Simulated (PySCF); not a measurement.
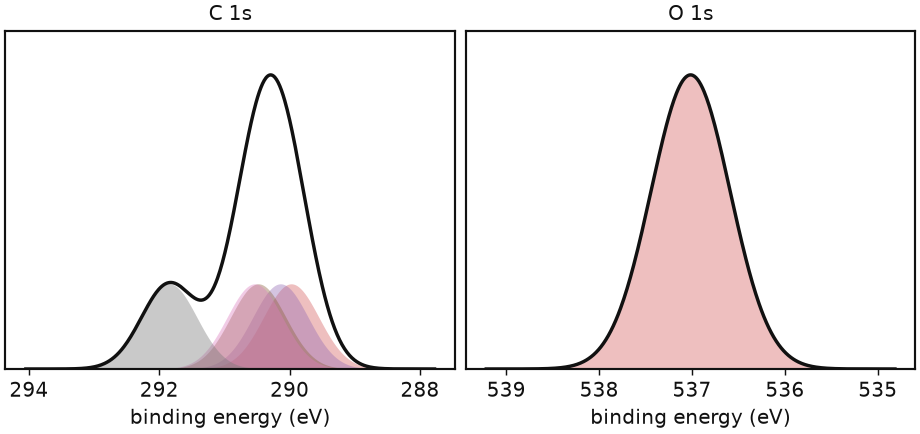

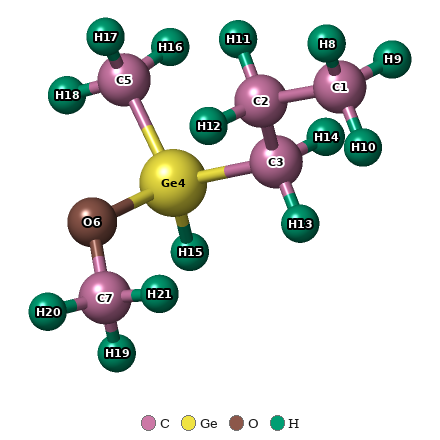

Simulated XPS of C₅H₁₄GeO, SMILES CC[CH2][Ge@H]([CH3])[O]C, singlet. Vertical core-electron binding energies by ΔSCF (SCAN, pcX-2 on the ionised atom, pcseg-1 elsewhere, spin-free X2C; PySCF, at a PBE0-D3(BJ)/def2-SVP geometry (no frequency check)), gas phase, against the vacuum level. One atom of each kind was ionised; within a panel, areas follow the number of like atoms, each panel is scaled alone, Gaussians of 1.0 eV full width. Only the regions named are shown. Lines closer than the width merge in the curve.

Question: Assign the components.

Answer:
| level | atoms | binding energy (eV) |
| --- | --- | --- |
| C 1s | C7 | 291.8 |
| C 1s | C2 | 290.5 |
| C 1s | C1 | 290.5 |
| C 1s | C5 | 290.1 |
| C 1s | C3 | 290.0 |
| O 1s | O6 | 537.0 |

Question: How large is the chemical shift across the C 1s region?

Answer: 1.9 eV, from C3 at 290.0 eV to C7 at 291.8 eV.

Caveats: one conformer of a flexible molecule.

Cost: the PySCF run behind this (21 atoms in its input) took 2.4 min on one thread of Intel Xeon Platinum 8259CL, with a peak memory of 0.67 GiB. The host was shared with other jobs, which can slow a run.
